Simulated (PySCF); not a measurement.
**C₂H₈BN (SMILES BN(C)C): density, localisation and related maps**

Input

```
{"job": {"kind": "nmr", "xc": "PBE0", "basis": "pcSseg-1"}, "charge": 0, "multiplicity": 1}
B     -0.536571     1.213154    -0.129635
N      0.205257     0.199083    -0.726867
C      1.646582     0.127970    -0.658920
C     -0.392294    -0.884383    -1.472171
H     -1.742165     1.198323    -0.232913
H      0.042676     2.084108     0.478730
H      1.976755    -0.811699    -0.180814
H      2.037980     0.971508    -0.077454
H      2.095351     0.158279    -1.667845
H     -1.483645    -0.776592    -1.483173
H     -0.029496    -0.897733    -2.515294
H     -0.139719    -1.862091    -1.023999
```

Launched as:

```sh
OMP_NUM_THREADS=1 python probes_run.py task.json out
```

Geometry: PBE0-D3(BJ)/def2-SVP.

Theory: PBE0/pcSseg-1, SCF density, gas phase, non-relativistic in PySCF.

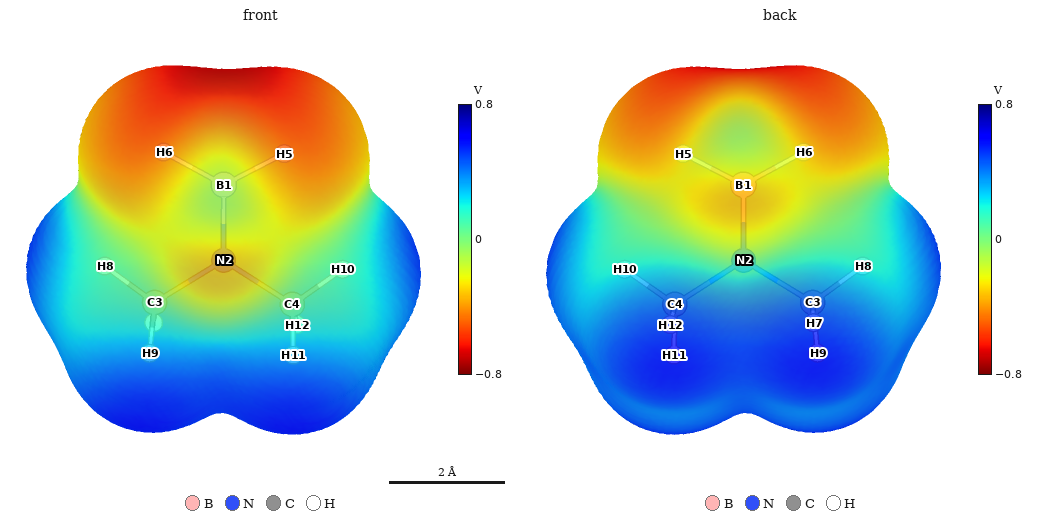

Figure 1. The electrostatic potential painted on the density surface at 0.001 e/bohr³, seen from the front and from behind; red is negative and blue positive.

**Which sites attract a positive test charge, and which a negative one?**

A positive charge is drawn to the negative regions and a negative charge to the positive ones. The most negative region (about −0.7 V, or −16 kcal/mol for a unit charge) lies over H6, the most positive (about +0.6 V, or +14 kcal/mol for a unit charge) over H7, H9, H11 and H12.

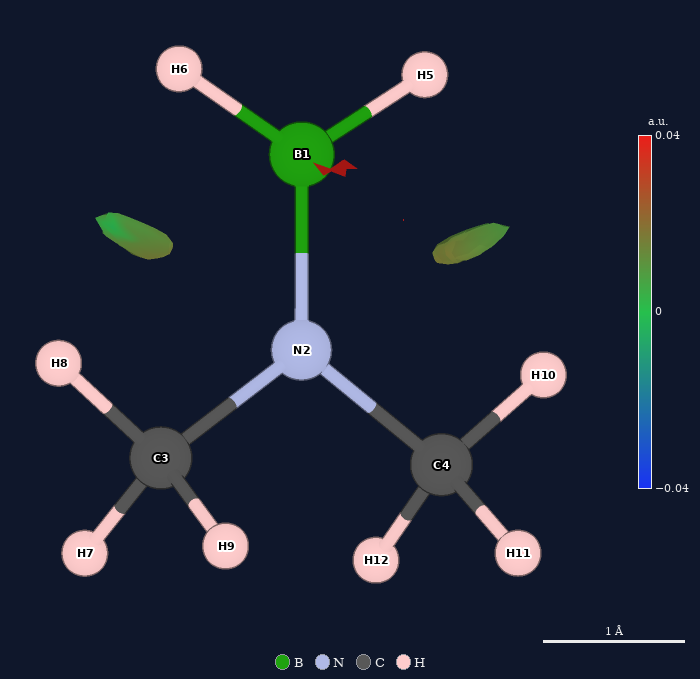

Figure 2. Non-covalent interaction (NCI) plot: the surface where the reduced density gradient is 0.6, for densities under 0.05 a.u., coloured by sign(λ₂)ρ; seen at an oblique angle.

**Which non-covalent interactions does the plot reveal?**

Near H10, H5 and B1: mostly steric crowding (olive to red); near H8, H6 and B1: mostly steric crowding (olive to red).

Time and hardware: the PBE0/pcSseg-1 NMR shielding run behind this (12 atoms in its input) took 15 s on one thread of Intel Xeon at 2.7 GHz, with a peak memory of 0.54 GiB. The host was shared with other jobs, which can slow a run.
